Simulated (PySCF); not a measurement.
C$_{7}$H$_{13}$FSi$_{2}$ (SMILES F[SiH2]C#C[C@H]([SiH3])C1CCC1)

Input

```
{"job": {"kind": "nmr", "xc": "PBE0", "basis": "pcSseg-1"}, "charge": 0, "multiplicity": 1}
F      3.893001    -2.751865     0.548447
Si     3.868853    -1.657121    -0.637176
C      2.363294    -0.629284    -0.419892
C      1.374664     0.051689    -0.289823
C      0.191038     0.850059    -0.092806
Si     0.572856     2.223299     1.195027
C     -0.975081    -0.036853     0.336905
C     -2.368292     0.616259     0.355603
C     -2.919623    -0.560544    -0.464318
C     -1.485120    -1.056440    -0.700600
H      3.824219    -2.447100    -1.860856
H      5.087559    -0.881453    -0.445393
H     -0.061537     1.321333    -1.050867
H      0.951108     1.595816     2.459598
H     -0.630774     3.038951     1.369841
H      1.665805     3.041922     0.670275
H     -0.733657    -0.517642     1.287066
H     -2.811994     0.763616     1.338208
H     -2.398671     1.559916    -0.187028
H     -3.514879    -1.250452     0.129911
H     -3.481572    -0.292256    -1.356882
H     -1.295117    -2.101952    -0.468939
H     -1.120832    -0.852912    -1.706221
```

Launched as:

```sh
OMP_NUM_THREADS=1 python probes_run.py task.json out
```

Geometry: GFN2-xTB.

The calculation used PySCF, PBE0/pcSseg-1, SCF density, gas phase, non-relativistic.

> Predict the electron density and electron localisation function between the atoms.

C–C (1.21 Å): ρ is about 2.7 e/Å³ halfway; the ELF peaks at about 0.85 between the atoms: a short, multiple covalent bond.
C–Si (1.84 Å): ρ is about 0.95 e/Å³ halfway; the ELF peaks at about 0.95 between the atoms (a covalent bond).
Si–H (1.46 Å): ρ at the midpoint is about 0.85 e/Å³; the ELF climbs to about 1 towards the hydrogen, as it does in any bond to H.

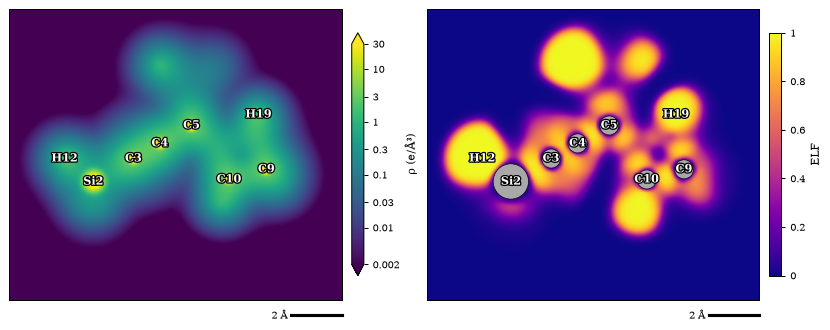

Computed electron density and electron localisation function on the plane of atoms C3, Si2 and H12, in this order. Grey discs cover the atomic cores in the ELF map. 

The PBE0/pcSseg-1 NMR shielding run behind this (23 atoms in its input) took 2.3 min of wall time on one thread of Arm Neoverse N1, with a peak memory of 1.1 GiB. The host was shared with other jobs.
